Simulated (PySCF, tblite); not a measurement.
# C2H4AuCl: geometry, vibrations, single-point energies

What do calculations give for the geometry, vibrations, single-point energies of C2H4AuCl (`[Cl][Au]1<-[CH2]=[CH2]->1`)?

Computed with tblite 0.8.0 and PySCF 2.14.0 and routines of our own; the level stands in each step. Atoms count from 0.

4 further runs of the same task are left out: 4 for a known fault of the program.

## Step 1: The system as given

8 atoms, charge 0, multiplicity 1; geometry from: start built from the parent or by distance geometry.

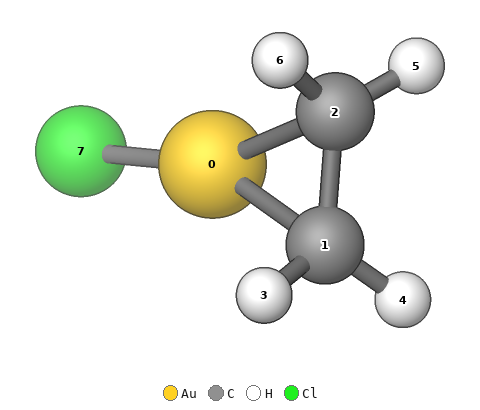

The starting geometry (gold amber, carbon grey, hydrogen white, chlorine green); sticks join atoms by distance alone.

## Step 2: Relaxing the molecule with GFN2-xTB

What the job is given:

```
{"job": {"kind": "relax", "xc": "GFN2-xTB", "basis": "xTB"}, "charge": 0, "multiplicity": 1}
Au     0.016600    -0.004100    -1.322200
C     -0.631300     0.305500     0.667100
C      0.637200    -0.306900     0.692800
H     -0.723600     1.370200     0.851800
H     -1.513600    -0.290400     0.880600
H      0.709100    -1.360500     0.858900
H      1.509900     0.289300     0.859800
Cl     0.013800     0.015600    -3.537900
```

Launch:

```sh
$ OMP_NUM_THREADS=1 python redox_run.py task.json out
```

This one command runs all jobs of the session in turn.

Output:

```text
step      E/eV     max force
  0    -400.79642    1.750
  1    -400.81944    0.751
  2    -400.82600    0.149
  3    -400.82728    0.122
  4    -400.82797    0.064
  5    -400.82820    0.050
  6    -400.82848    0.045
  7    -400.82863    0.047
  8    -400.82874    0.030
  9    -400.82881    0.023
 10    -400.82886    0.024
 11    -400.82889    0.015
 12    -400.82890    0.008
```

Relaxation path:

| step | energy from step 0 (eV) | largest force (eV/Å) |
| --- | --- | --- |
| 0 | 0.0000 | 1.7497 |
| 1 | -0.0230 | 0.7514 |
| 2 | -0.0296 | 0.1489 |
| 3 | -0.0309 | 0.1224 |
| 4 | -0.0315 | 0.0637 |
| 5 | -0.0318 | 0.0501 |
| 6 | -0.0321 | 0.0449 |
| 7 | -0.0322 | 0.0474 |
| 8 | -0.0323 | 0.0302 |
| 9 | -0.0324 | 0.0230 |
| 10 | -0.0324 | 0.0242 |
| 11 | -0.0325 | 0.0152 |
| 12 | -0.0325 | 0.0081 |

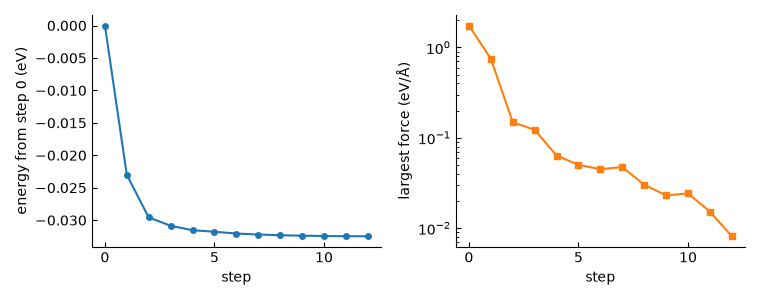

Energy and largest force along the relaxation.

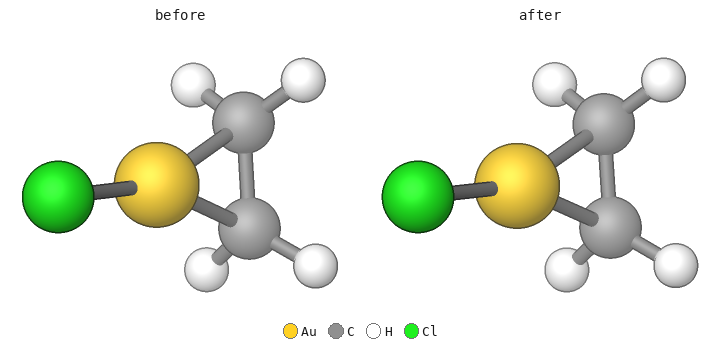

The geometry before (left) and after (right).

Close pairs (by a distance rule), those that changed most:

| bond | before (Å) | after (Å) | change (Å) |
| --- | --- | --- | --- |
| C1–C2 | 1.409 | 1.376 | -0.033 |
| Au0–Cl7 | 2.216 | 2.226 | +0.010 |
| C2–H5 | 1.069 | 1.079 | +0.010 |
| C2–H6 | 1.070 | 1.079 | +0.009 |
| Au0–C2 | 2.130 | 2.123 | -0.007 |
| C1–H4 | 1.086 | 1.079 | -0.007 |
| Au0–C1 | 2.115 | 2.122 | +0.007 |
| C1–H3 | 1.085 | 1.079 | -0.006 |

The end geometry stands in the next job.

## Step 3: Harmonic vibrations with GFN2-xTB

What the job is given:

```
{"job": {"kind": "ir", "xc": "GFN2-xTB", "basis": "xTB"}, "charge": 0, "multiplicity": 1}
Au     0.004624     0.000555    -1.323281
C     -0.619887     0.299490     0.682107
C      0.619539    -0.297904     0.686227
H     -0.720479     1.359400     0.857297
H     -1.510264    -0.282234     0.863960
H      0.718642    -1.356500     0.870205
H      1.510884     0.283708     0.863835
Cl     0.015064     0.012320    -3.549471
```

Output:

```text
mode    cm-1     km/mol
  1      83.1      0.66
  2     102.7      0.58
  3     272.6     19.06
  4     334.8      0.66
  5     361.4      0.28
  6     576.3      2.20
  7     825.7      3.04
  8     946.6     18.60
  9     979.3      0.00
 10     984.1      0.13
 11    1173.0      0.00
 12    1310.3     19.60
 13    1405.1      1.66
 14    1536.2     17.59
 15    3079.0      5.54
 16    3079.3      3.07
 17    3096.2      0.00
 18    3116.7     13.67
ZPE 139.139  H(298)-E 157.167  G(298)-E 59.099 kJ/mol  S 328.92 J/(mol K)
```

The strongest bands and the atoms that carry them (share of the mass-weighted mode):

| cm⁻¹ | km/mol | atoms |
| --- | --- | --- |
| 273 | 19.1 | Cl7 55 %, C2 21 %, C1 20 % |
| 826 | 3.0 | H6 24 %, H3 24 %, H4 24 %, H5 24 % |
| 947 | 18.6 | H5 19 %, H4 19 %, H6 18 %, H3 18 % |
| 1310 | 19.6 | C2 18 %, C1 18 %, H4 16 %, H5 16 % |
| 1536 | 17.6 | C2 29 %, C1 29 %, H5 10 %, H6 10 % |
| 3079 | 5.5 | H6 39 %, H5 37 % |
| 3079 | 3.1 | H3 38 %, H4 38 % |
| 3117 | 13.7 | H3 23 %, H4 23 %, H5 22 %, H6 22 % |

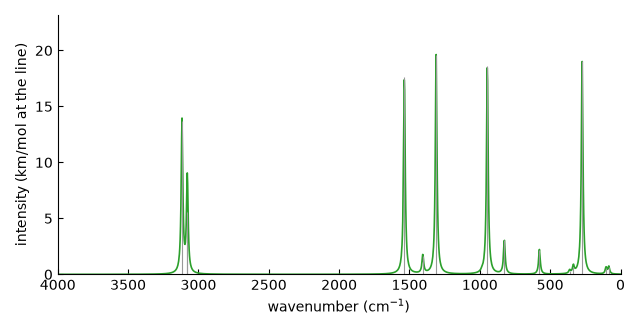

The infrared spectrum from these modes, unscaled. Lines are broadened to a width of 14 cm⁻¹ (Lorentzian).

## Step 4: Optimising the geometry at BP86-D3(BJ)/ma-def2-SVP

The job, as its differences from that of step 3:

```diff
@@ -1,2 +1,2 @@
-{"job": {"kind": "ir", "xc": "GFN2-xTB", "basis": "xTB"}, "charge": 0, "multiplicity": 1}
+{"job": {"xc": "BP86", "basis": "ma-def2-SVP", "d3": "d3bj", "grid": 1, "kind": "geom"}, "charge": 0, "multiplicity": 1}
 Au     0.004624     0.000555    -1.323281
```

Output:

```text
step   0  E = -674.59021480  max force = 0.020736
step   1  E = -674.59355191  max force = 0.012001
step   2  E = -674.59460417  max force = 0.001754
step   3  E = -674.59463034  max force = 0.000285
step   4  E = -674.59463032  max force = 0.000019
optimisation converged
```

It took 31 s on 1 thread of Arm Neoverse V2, shared host.

Along the way:

| step | energy from step 0 (eV) | largest force component (eV/Å) |
| --- | --- | --- |
| 0 | 0.0000 | 1.0663 |
| 1 | -0.0908 | 0.6171 |
| 2 | -0.1194 | 0.0902 |
| 3 | -0.1202 | 0.0147 |
| 4 | -0.1202 | 0.0010 |

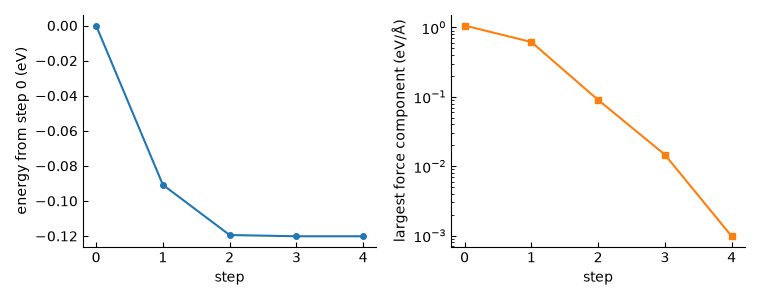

Energy and largest force along the relaxation.

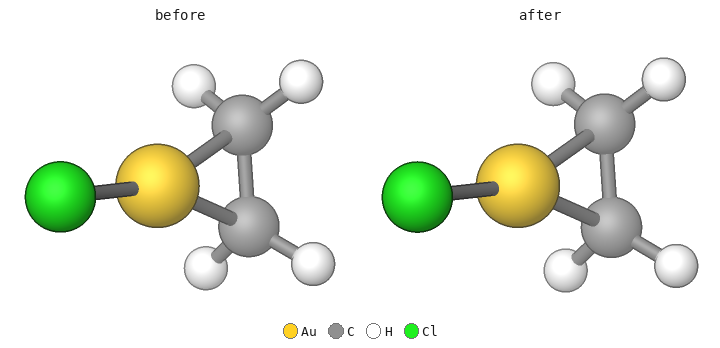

Before and after, at one scale.

Close pairs (by a distance rule), those that changed most:

| bond | before (Å) | after (Å) | change (Å) |
| --- | --- | --- | --- |
| Au0–Cl7 | 2.226 | 2.293 | +0.067 |
| Au0–C1 | 2.122 | 2.173 | +0.051 |
| Au0–C2 | 2.123 | 2.173 | +0.050 |
| C1–C2 | 1.376 | 1.403 | +0.027 |
| C1–H3 | 1.079 | 1.103 | +0.024 |
| C1–H4 | 1.079 | 1.103 | +0.024 |
| C2–H5 | 1.079 | 1.103 | +0.024 |
| C2–H6 | 1.079 | 1.103 | +0.024 |

The end geometry stands in the next job.

| at the end point | value |
| --- | --- |
| point group (found at 0.08 Å tolerance) | C2v |
| rotational constants (GHz, main isotopes) | 23.179, 1.648, 1.572 |
| dipole moment (D) | 5.85 |

## Step 5: Single point (C₂H₄AuCl): B3LYP-D3(BJ)/ma-def2-SVP

Geometry: BP86-D3(BJ)/ma-def2-SVP.

What the job is given:

```
{"job": {"kind": "sp", "xc": "B3LYP", "basis": "ma-def2-SVP", "d3": "d3bj", "grid": 2}, "charge": 0, "multiplicity": 1}
Au     0.004785     0.003275    -1.340202
C     -0.633710     0.306920     0.714306
C      0.629527    -0.302887     0.718063
H     -0.736979     1.395040     0.866022
H     -1.550146    -0.289525     0.862845
H      0.731732    -1.391127     0.869655
H      1.545046     0.293382     0.872797
Cl     0.012895     0.005447    -3.633253
```

Output:

```text
coarse grid: 35504 points
cycle   1  E = -673.3827113486  dE = -1.057e+01  |g| = 1.936e+00  |ddm| = 1.078e+01
cycle   2  E = -651.3181535526  dE =  2.206e+01  |g| = 5.597e+00  |ddm| = 1.499e+02
cycle   3  E = -674.0932534663  dE = -2.278e+01  |g| = 1.093e+00  |ddm| = 1.501e+02
cycle   4  E = -674.3282348650  dE = -2.350e-01  |g| = 7.206e-01  |ddm| = 2.234e+00
cycle   5  E = -674.4554898567  dE = -1.273e-01  |g| = 2.270e-01  |ddm| = 1.490e+00
cycle   6  E = -674.4672614596  dE = -1.177e-02  |g| = 7.978e-02  |ddm| = 5.532e-01
cycle   7  E = -674.4689945516  dE = -1.733e-03  |g| = 1.239e-02  |ddm| = 1.534e-01
cycle   8  E = -674.4690421634  dE = -4.761e-05  |g| = 5.084e-03  |ddm| = 2.842e-02
cycle   9  E = -674.4690482472  dE = -6.084e-06  |g| = 1.282e-03  |ddm| = 9.237e-03
final grid: 71240 points
cycle  10  E = -674.4690419906  dE =  8.339e-07  |g| = 2.280e-03  |ddm| = 4.854e-03
cycle  11  E = -674.4690386512  dE =  3.339e-06  |g| = 4.363e-03  |ddm| = 7.886e-03
cycle  12  E = -674.4690432436  dE = -4.592e-06  |g| = 2.471e-04  |ddm| = 5.296e-03
cycle  13  E = -674.4690432538  dE = -1.024e-08  |g| = 2.341e-05  |ddm| = 3.336e-04
cycle  14  E = -674.4690432539  dE = -1.403e-10  |g| = 5.093e-06  |ddm| = 3.824e-05
converged SCF energy = -674.4690432539
```

Run time: 6.9 s. Hardware: 1 thread of Arm Neoverse V2, shared host; peak memory 0.54 GiB.

The fields below are evaluated on a grid from the run's orbitals.

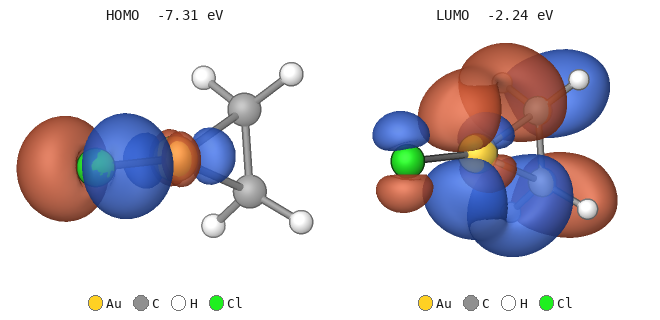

Frontier orbitals at B3LYP/ma-def2-SVP; each surface holds 70 % of the orbital's density, blue and red mark the sign.

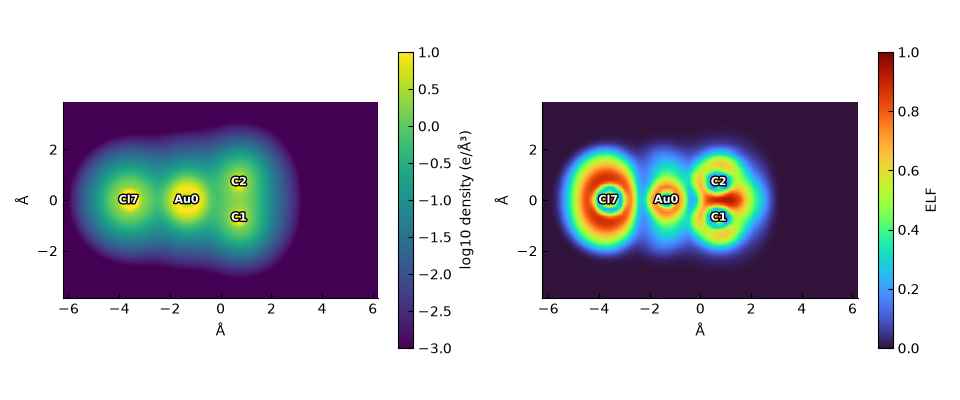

Density (left) and ELF (right) in a plane through or near 4 of the atoms.

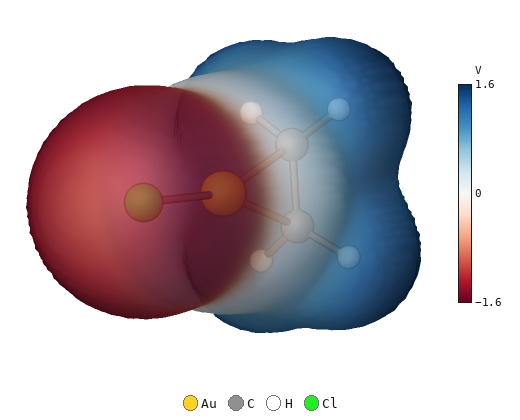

The potential that a unit positive charge feels on the 0.002 e/bohr³ surface, from -1.47 V near Cl7 to 1.60 V near H6.

## Step 6: Single point (C2H4AuCl− (doublet)): B3LYP-D3(BJ)/ma-def2-SVP

Geometry: BP86-D3(BJ)/ma-def2-SVP, that of another charge or spin state.

The job, as its differences from that of step 5:

```diff
@@ -1,2 +1,2 @@
-{"job": {"kind": "sp", "xc": "B3LYP", "basis": "ma-def2-SVP", "d3": "d3bj", "grid": 2}, "charge": 0, "multiplicity": 1}
+{"job": {"kind": "sp", "xc": "B3LYP", "basis": "ma-def2-SVP", "d3": "d3bj", "grid": 2}, "charge": -1, "multiplicity": 2}
 Au     0.004785     0.003275    -1.340202
```

Output:

```text
final grid: 71240 points
cycle   1  E = -674.3059942051  dE =  1.373e-01  |g| = 5.156e-01  |ddm| = 2.365e+01
cycle   2  E = -673.7745965581  dE =  5.314e-01  |g| = 1.139e+00  |ddm| = 2.368e+01
cycle   3  E = -674.4535326173  dE = -6.789e-01  |g| = 1.906e-01  |ddm| = 3.058e+00
cycle   4  E = -674.4725738378  dE = -1.904e-02  |g| = 9.042e-02  |ddm| = 1.241e+00
cycle   5  E = -674.4771718389  dE = -4.598e-03  |g| = 2.368e-02  |ddm| = 1.145e+00
cycle   6  E = -674.4774201058  dE = -2.483e-04  |g| = 1.365e-02  |ddm| = 3.313e-01
cycle   7  E = -674.4775312635  dE = -1.112e-04  |g| = 2.239e-03  |ddm| = 3.071e-01
cycle   8  E = -674.4775366236  dE = -5.360e-06  |g| = 8.567e-04  |ddm| = 3.272e-02
cycle   9  E = -674.4775379850  dE = -1.361e-06  |g| = 3.297e-04  |ddm| = 3.620e-02
cycle  10  E = -674.4775383939  dE = -4.089e-07  |g| = 1.499e-04  |ddm| = 3.009e-02
cycle  11  E = -674.4775385073  dE = -1.134e-07  |g| = 7.715e-05  |ddm| = 1.978e-02
cycle  12  E = -674.4775385320  dE = -2.473e-08  |g| = 2.150e-05  |ddm| = 1.259e-02
cycle  13  E = -674.4775385335  dE = -1.482e-09  |g| = 5.716e-06  |ddm| = 3.239e-03
converged SCF energy = -674.4775385335
```

Run time: 67 s. Hardware: 1 thread of Arm Neoverse V2, shared host; peak memory 0.56 GiB.

## Step 7: Relaxing the molecule with GFN2-xTB

This step treats C₂H₄AuCl− (doublet).

What the job is given:

```
{"job": {"kind": "relax", "xc": "GFN2-xTB", "basis": "xTB"}, "charge": -1, "multiplicity": 2}
Au     0.021000    -0.002800    -1.345500
C     -0.644400     0.315600     0.691300
C      0.647000    -0.310500     0.721300
H     -0.739500     1.409700     0.845400
H     -1.553400    -0.293400     0.874200
H      0.720700    -1.392900     0.860900
H      1.545500     0.299200     0.861800
Cl     0.024300     0.014500    -3.628200
```

Output:

```text
step      E/eV     max force
  0    -405.29531    2.966
  1    -405.41149    1.205
  2    -405.45558    0.887
  3    -405.57938    1.981
  4    -405.63713    0.619
  5    -405.65725    0.471
  6    -405.68322    0.277
  7    -405.68936    0.276
  8    -405.70206    0.263
  9    -405.70522    0.195
 10    -405.70682    0.098
 11    -405.70718    0.049
 12    -405.70727    0.032
 13    -405.70732    0.027
 14    -405.70735    0.018
 15    -405.70736    0.008
 16    -405.72228    0.492
 17    -405.72743    0.322
 18    -405.73118    0.123
 19    -405.73191    0.130
 20    -405.73552    0.240
 21    -405.74157    0.355
 22    -405.75649    0.778
 23    -405.76944    0.492
 24    -405.79508    0.448
 25    -405.79108    0.823
 26    -405.84662    0.403
 27    -405.85775    0.343
 28    -405.86171    0.270
 29    -405.86367    0.282
 30    -405.87216    0.343
 31    -405.87768    0.421
 32    -405.88571    0.431
 33    -405.89180    0.332
 34    -405.89684    0.214
 35    -405.90220    0.243
 36    -405.90791    0.299
 37    -405.91338    0.296
 38    -405.91762    0.242
 39    -405.92094    0.248
 40    -405.92402    0.216
 41    -405.92627    0.138
 42    -405.92744    0.094
 43    -405.92791    0.075
 44    -405.92825    0.078
 45    -405.92883    0.099
 46    -405.92983    0.127
 47    -405.93107    0.130
 48    -405.93208    0.110
 49    -405.93289    0.098
 50    -405.93381    0.116
 51    -405.93493    0.118
 52    -405.93601    0.100
 53    -405.93660    0.053
 54    -405.93677    0.034
 55    -405.93683    0.027
 56    -405.93688    0.017
 57    -405.93690    0.008
```

Step by step: (not every step is listed)

| step | energy from step 0 (eV) | largest force (eV/Å) |
| --- | --- | --- |
| 0 | 0.0000 | 2.9662 |
| 1 | -0.1162 | 1.2053 |
| 2 | -0.1603 | 0.8869 |
| 3 | -0.2841 | 1.9811 |
| 4 | -0.3418 | 0.6193 |
| 5 | -0.3619 | 0.4714 |
| 6 | -0.3879 | 0.2771 |
| 7 | -0.3941 | 0.2761 |
| 8 | -0.4068 | 0.2631 |
| 12 | -0.4120 | 0.0320 |
| 16 | -0.4270 | 0.4919 |
| 20 | -0.4402 | 0.2399 |
| 24 | -0.4998 | 0.4479 |
| 28 | -0.5664 | 0.2698 |
| 32 | -0.5904 | 0.4310 |
| 36 | -0.6126 | 0.2988 |
| 40 | -0.6287 | 0.2158 |
| 44 | -0.6329 | 0.0785 |
| 48 | -0.6368 | 0.1097 |
| 52 | -0.6407 | 0.0995 |
| 53 | -0.6413 | 0.0534 |
| 54 | -0.6415 | 0.0344 |
| 55 | -0.6415 | 0.0266 |
| 56 | -0.6416 | 0.0168 |
| 57 | -0.6416 | 0.0081 |

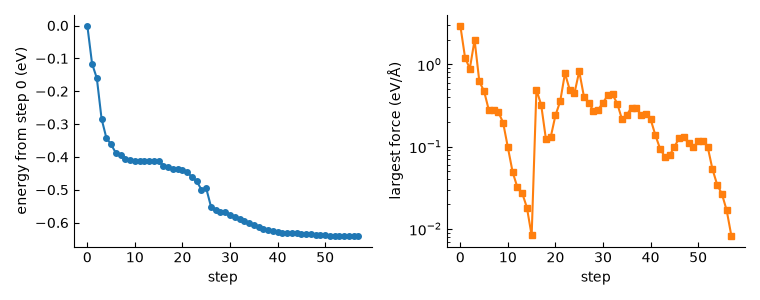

Energy and force, step by step.

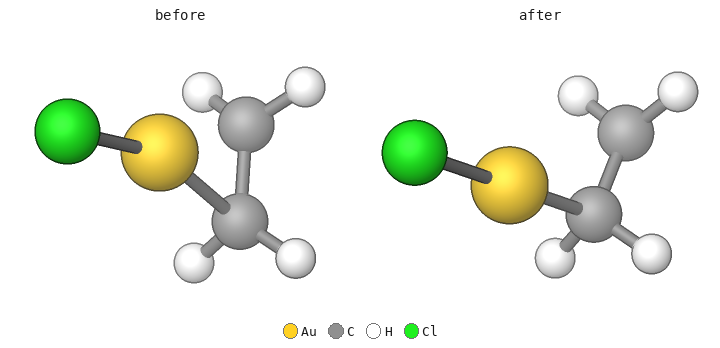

Before and after, at one scale.

Close pairs (by a distance rule), those that changed most:

| bond | before (Å) | after (Å) | change (Å) |
| --- | --- | --- | --- |
| Au0–C2 | 2.181 | 2.985 | +0.804 |
| Au0–Cl7 | 2.283 | 2.359 | +0.077 |
| Au0–C1 | 2.166 | 2.091 | -0.075 |
| C1–C2 | 1.435 | 1.458 | +0.022 |
| C1–H4 | 1.109 | 1.094 | -0.015 |
| C1–H3 | 1.109 | 1.094 | -0.015 |
| C2–H6 | 1.095 | 1.081 | -0.014 |
| C2–H5 | 1.094 | 1.081 | -0.013 |

The next job starts from the end point, and lists it.

## Step 8: Vibrational analysis with GFN2-xTB

What the job is given:

```
{"job": {"kind": "ir", "xc": "GFN2-xTB", "basis": "xTB"}, "charge": -1, "multiplicity": 2}
Au    -0.180415     0.096167    -1.606197
C     -0.310149     0.151123     0.480448
C      0.859162    -0.410386     1.146073
H     -0.449378     1.196599     0.770772
H     -1.213450    -0.395662     0.766559
H      0.990510    -1.483151     1.142413
H      1.775289     0.162985     1.148854
Cl    -0.035809     0.038317    -3.960529
```

Output:

```text
mode    cm-1     km/mol
  1      69.8     10.62
  2      89.5      9.16
  3     181.2      4.07
  4     227.5     33.77
  5     326.2      0.08
  6     439.6     26.71
  7     629.4     80.04
  8     678.5     15.07
  9     936.8      6.90
 10    1139.2     13.44
 11    1173.4      1.68
 12    1245.1      0.05
 13    1448.0     25.94
 14    1510.9      3.58
 15    2902.2    136.83
 16    2912.6    120.24
 17    3031.9    111.04
 18    3048.8    176.22
ZPE 131.533  H(298)-E 151.157  G(298)-E 45.785 kJ/mol  S 353.42 J/(mol K)
```

Which atoms move in the most intense modes:

| cm⁻¹ | km/mol | atoms |
| --- | --- | --- |
| 228 | 33.8 | Cl7 70 %, Au0 17 % |
| 440 | 26.7 | C1 70 % |
| 629 | 80.0 | H5 33 %, H6 33 %, C2 24 % |
| 1448 | 25.9 | H6 38 %, H5 38 %, C2 13 % |
| 2902 | 136.8 | H4 49 %, H3 42 % |
| 2913 | 120.2 | H3 52 %, H4 44 % |
| 3032 | 111.0 | H5 48 %, H6 48 % |
| 3049 | 176.2 | H6 45 %, H5 45 % |

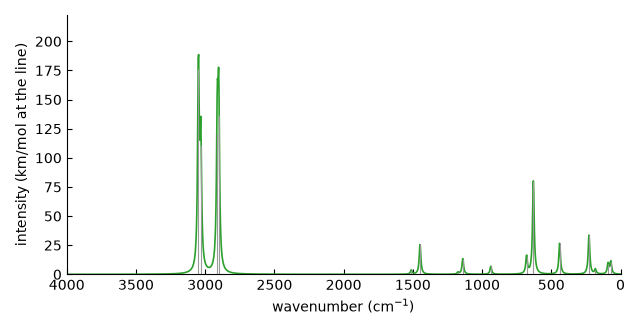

The infrared spectrum from these modes, unscaled. Lines are broadened to a width of 14 cm⁻¹ (Lorentzian).

[end of part 1 of 2]
